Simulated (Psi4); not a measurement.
# UTPSSh/aug-cc-pVDZ run of C2H5S (SMILES C[CH]S)

What is the energy change on altering one bond length of C2H5S at UTPSSh/aug-cc-pVDZ? 

The calculation is run with Psi4 1.11.

1 further run of the same task is left out (it didn't finish).

### Step 1. Starting point

The species is C2H5S (8 atoms), meant as a doublet with charge 0. SMILES: `C[CH]S`. The shape is that of a GFN2-xTB optimisation. This is one conformer, not always the lowest.

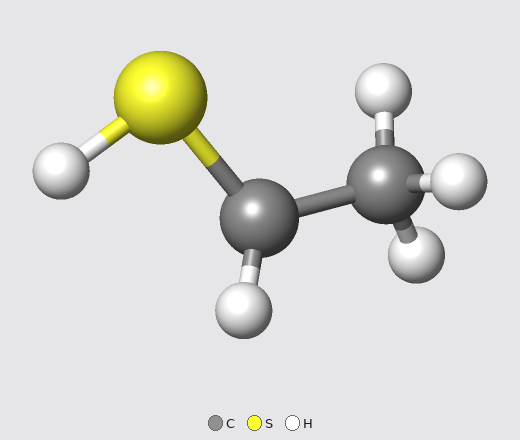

The structure, seen from a chosen angle (carbon grey, sulfur yellow, hydrogen white).

### Step 2. Energy and forces at UTPSSh/aug-cc-pVDZ

c2h5s.xyz

```xyz
8
C2H5S
C     -0.536270     0.815100    -0.374440
C      0.000820    -0.503970     0.026670
S      1.290910    -0.560220     1.178140
H     -1.584510     0.720560    -0.659330
H     -0.002500     1.235360    -1.235850
H     -0.453840     1.524320     0.446660
H     -0.080980    -1.341030    -0.643090
H      1.366380    -1.890110     1.261240
```

job.py

```python
import psi4

psi4.set_memory('1600 MB')
psi4.set_num_threads(1)
psi4.core.set_output_file('psi4.out', False)

with open('c2h5s.xyz') as f:
    atoms = ''.join(f.readlines()[2:])
mol = psi4.geometry('0 2\n' + atoms + 'symmetry c1')

options = {'basis': 'aug-cc-pVDZ', 'reference': 'uks', 'puream': True, 'e_convergence': 1e-09, 'd_convergence': 1e-08, 'scf_type': 'pk', 'dft_radial_points': 99, 'dft_spherical_points': 590, 'maxiter': 200}
psi4.set_options(options)

E, wfn = psi4.gradient('TPSSH', return_wfn=True)
psi4.oeprop(wfn, 'WIBERG_LOWDIN_INDICES', 'DIPOLE', 'MULLIKEN_CHARGES', title='TPSSH')
print('gradient / Eh bohr^-1')
print(E.np.round(6))
print(f'energy = {wfn.energy():.10f} Eh')
```

The run is started by

```bash
$ python job.py
```

psi4.out:

```text
[...]
  Running in c1 symmetry.
[...]
  Nuclear repulsion =  100.281529988073842
[...]
  Multiplicity = 2
[...]
  Nalpha       = 17
  Nbeta        = 16
[...]
    Number of basis functions: 118
[...]
   @UKS iter   1:  -476.88519743704046    7.39294e-02   7.94702e-03 DIIS/ADIIS
[...]
   @UKS iter  15:  -477.39421794857242   -1.59162e-12   4.72848e-09 DIIS
[...]
   @S^2 Observed:                7.557590794E-01
[...]
    Orbital Energies [Eh]
    ---------------------
    Alpha Occupied:
       1A    -88.749657     2A    -10.150239     3A    -10.127605
       4A     -7.882979     5A     -5.833849     6A     -5.829798
       7A     -5.825681     8A     -0.794386     9A     -0.702486
      10A     -0.568494    11A     -0.465327    12A     -0.412510
      13A     -0.385110    14A     -0.368824    15A     -0.331772
      16A     -0.289317    17A     -0.162067
    Alpha Virtual:
      18A     -0.017803    19A      0.007423    20A      0.011931
      21A      0.023117    22A      0.026719    23A      0.043813
      24A      0.063167    25A      0.070762    26A      0.078685
[...]
  @UKS Final Energy:  -477.39421794857242
   => Energetics <=
    Nuclear Repulsion Energy =            100.2815299880738422
    One-Electron Energy =                -854.1681108648106147
    Two-Electron Energy =                 311.2100044463595623
    DFT Exchange-Correlation Energy =     -34.7176415181952294
    Empirical Dispersion Energy =           0.0000000000000000
    VV10 Nonlocal Energy =                  0.0000000000000000
    Total Energy =                       -477.3942179485724182
[...]
  -Total Gradient:
     Atom            X                  Y                   Z
    ------   -----------------  -----------------  -----------------
       1       -0.001016878883    -0.000654521615     0.000554386963
       2        0.003849089416     0.000098513270     0.001199880019
       3       -0.007994588690    -0.009308255510    -0.008048961808
       4        0.006744234184    -0.000697317852     0.001482237610
       5       -0.002882265497    -0.003230378091     0.004758169704
       6        0.001366104542    -0.006435768466    -0.004735077411
       7        0.002231687980     0.009376268084     0.006346895539
       8       -0.002295678852     0.010854319534    -0.001557467152
[...]
 Multipole Moments:
 ------------------------------------------------------------------------------------
     Multipole            Electronic (a.u.)      Nuclear  (a.u.)        Total (a.u.)
 ------------------------------------------------------------------------------------
 L = 1.  Multiply by 2.5417464519 to convert [e a0] to [Debye]
 Dipole X            :          3.1359135           -3.3076598           -0.1717464
 Dipole Y            :         -1.4941367            1.2947260           -0.1994107
 Dipole Z            :          2.9664339           -3.2704787           -0.3040449
 Magnitude           :                                                    0.4021253
[...]
  Mulliken Charges: (a.u.)
   Center  Symbol    Alpha    Beta     Spin     Total
       1     C     2.74348  2.86750 -0.12402  0.38903
       2     C     3.32001  2.36312  0.95689  0.31687
       3     S     8.05199  7.89652  0.15548  0.05149
       4     H     0.55538  0.54301  0.01237 -0.09838
       5     H     0.55390  0.49773  0.05616 -0.05163
       6     H     0.57663  0.57765 -0.00102 -0.15428
       7     H     0.75973  0.79363 -0.03390 -0.55336
       8     H     0.43889  0.46085 -0.02196  0.10027
   Total alpha = 17.00000, Total beta = 16.00000, Total charge =  0.00000
[...]
```

Standard output:

```text
gradient / Eh bohr^-1
[[-1.0170e-03 -6.5500e-04  5.5400e-04]
 [ 3.8490e-03  9.9000e-05  1.2000e-03]
 [-7.9950e-03 -9.3080e-03 -8.0490e-03]
 [ 6.7440e-03 -6.9700e-04  1.4820e-03]
 [-2.8820e-03 -3.2300e-03  4.7580e-03]
 [ 1.3660e-03 -6.4360e-03 -4.7350e-03]
 [ 2.2320e-03  9.3760e-03  6.3470e-03]
 [-2.2960e-03  1.0854e-02 -1.5570e-03]]
energy = -477.3942179486 Eh
```

It took 4.3 min on 1 thread of Intel Xeon Platinum 8259CL at 2.50GHz (Skylake/Cascade Lake), shared host; peak memory 0.81 GiB.

### Step 3. The distorted shape

job.inp

```
memory 1.6 GB

molecule {
  0 2
  C     -0.596645     1.878997    -0.440919
  C     -0.059555     0.559927    -0.039809
  S      1.230535     0.503677     1.111661
  H     -1.644885     1.784457    -0.725809
  H     -0.062875     2.299257    -1.302329
  H     -0.514215     2.588217     0.380181
  H     -0.141355    -0.277133    -0.709569
  H      1.366380    -1.890110     1.261240
  symmetry c1
  no_reorient
  no_com
}

set globals {
  basis                aug-cc-pVDZ
  reference            uks
  puream               true
  e_convergence        1e-09
  d_convergence        1e-08
  scf_type             pk
  dft_radial_points    99
  dft_spherical_points 590
  maxiter              200
}

energy_value, wavefunction = gradient('tpssh', return_wfn=True)
```

The run is started by

```bash
$ psi4 -n 1 job.inp job.out
```

job.out:

```text
[...]
  Running in c1 symmetry.
[...]
  Nuclear repulsion =   96.832031483077515
[...]
  Multiplicity = 2
[...]
  Nalpha       = 17
  Nbeta        = 16
[...]
    Number of basis functions: 118
[...]
   @UKS iter   1:  -476.58359748135399    1.46324e-01   8.64333e-03 ADIIS/DIIS
[...]
   @UKS iter  20:  -477.31637791156191   -2.44427e-12   5.84812e-09 DIIS
[...]
   @S^2 Observed:                7.607027423E-01
[...]
    Orbital Energies [Eh]
    ---------------------
    Alpha Occupied:
       1A    -88.749103     2A    -10.219553     3A    -10.154832
       4A     -7.878954     5A     -5.829300     6A     -5.827718
       7A     -5.821263     8A     -0.805408     9A     -0.697089
      10A     -0.576574    11A     -0.459733    12A     -0.435025
      13A     -0.409369    14A     -0.358073    15A     -0.297740
      16A     -0.281217    17A     -0.195617
    Alpha Virtual:
      18A     -0.127675    19A     -0.011693    20A      0.008039
      21A      0.019264    22A      0.026812    23A      0.027738
      24A      0.050879    25A      0.061364    26A      0.072964
[...]
  @UKS Final Energy:  -477.31637791156191
   => Energetics <=
    Nuclear Repulsion Energy =             96.8320314830775146
    One-Electron Energy =                -846.9597322608524337
    Two-Electron Energy =                 307.3980150705230585
    DFT Exchange-Correlation Energy =     -34.5866922043101184
    Empirical Dispersion Energy =           0.0000000000000000
    VV10 Nonlocal Energy =                  0.0000000000000000
    Total Energy =                       -477.3163779115619150
[...]
 Multipole Moments:
 ------------------------------------------------------------------------------------
     Multipole            Electronic (a.u.)      Nuclear  (a.u.)        Total (a.u.)
 ------------------------------------------------------------------------------------
 L = 1.  Multiply by 2.5417464519 to convert [e a0] to [Debye]
 Dipole X            :        -28.6447583           27.8817940           -0.7629643
 Dipole Y            :        -50.6098368           51.3950024            0.7851656
 Dipole Z            :        -26.9678304           26.0894115           -0.8784189
 Magnitude           :                                                    1.4036450
[...]
  -Total Gradient:
     Atom            X                  Y                   Z
    ------   -----------------  -----------------  -----------------
       1        0.016290519245     0.000065780032    -0.007709098512
       2       -0.074191365302    -0.019056366932    -0.028510291270
       3        0.042780060717     0.007608619930     0.028152327313
       4        0.008182640899    -0.001310906048     0.004381586500
       5       -0.003604096525     0.003974671809     0.003822997094
       6       -0.001144179081    -0.004148870502    -0.003587309299
       7        0.010751230051     0.015166610216     0.003213641639
       8        0.000938977292    -0.002298920895     0.000233824834
[...]
```

Run time: 5.3 min. Hardware: 1 thread of Intel Xeon Platinum 8259CL at 2.50GHz (Skylake/Cascade Lake), shared host; peak memory 0.81 GiB.

### Step 4. What came out

At UTPSSh/aug-cc-pVDZ:

| quantity | value |
| --- | --- |
| first shape: total energy | -477.39422 Eh |
| first shape: dipole moment | 1.02 D |
| first shape: HOMO energy (highest over α and β) | -4.41 eV |
| first shape: LUMO energy (lowest over α and β) | -1.56 eV |
| first shape: ⟨S²⟩ | 0.756 |
| first shape: largest force on an atom | 0.755 eV/Å |
| distorted shape: total energy | -477.31638 Eh |
| distorted shape: dipole moment | 3.57 D |
| distorted shape: HOMO energy (highest over α and β) | -5.32 eV |
| distorted shape: LUMO energy (lowest over α and β) | -3.47 eV |
| distorted shape: ⟨S²⟩ | 0.761 |
| distorted shape: largest force on an atom | 4.203 eV/Å |
| energy change with the S3–H8 bond stretched from 1.335 to 2.402 Å | 2.118 eV |

What this shows: With the S3–H8 bond stretched from 1.335 to 2.402 Å the energy rises by 2.12 eV (49 kcal/mol). The first shape isn't relaxed at this level, so the change isn't measured from a minimum. The largest force (first shape) is 0.75 eV/Å: the shape isn't a stationary point for this species at this level. Mulliken charges (first shape) run from -0.55 on H7 to +0.39 on C1; in a basis this large or diffuse they mean little.
